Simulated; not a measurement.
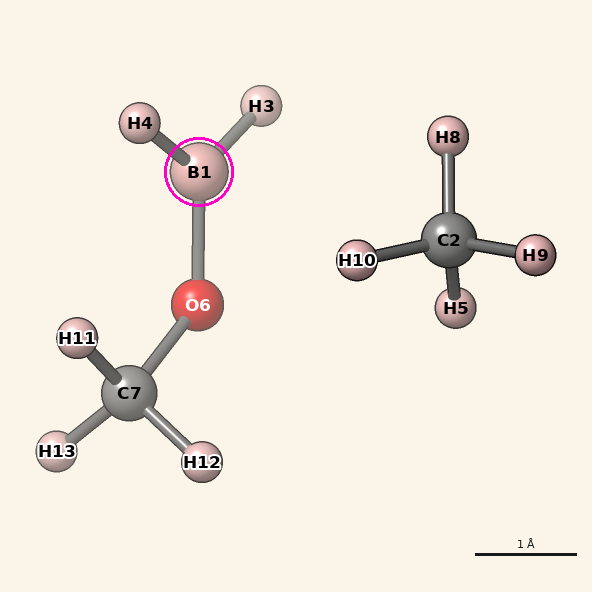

Orthographic view. Depth is shown by fading: the farther an atom, the more it takes the colour of the background. The computed structure is the end point of a PBE0-D4/def2-TZVP optimisation. No frequency run is at hand to confirm it as a minimum.

> Name the neighbours of the circled atom.

The circled atom is B1; it is bonded to H3, H4, O6.

> Which two atoms are farthest apart in space?

H9 and H13, 5.89 Å.

> Of C2 and H5, which is nearer the viewer?

C2; the bond to H5 points away from the viewer, so it looks shorter than its 1.09 Å.

> Which atom is farthest from the viewer?

H3, 1.9 Å behind the mean position.

Timing: the PBE0-D4/def2-TZVP run behind this (13 atoms in its input) took 58 s of wall time on 4 threads of Intel Xeon 6975P-C. The host was shared, so the time is rough. The program was a development build.
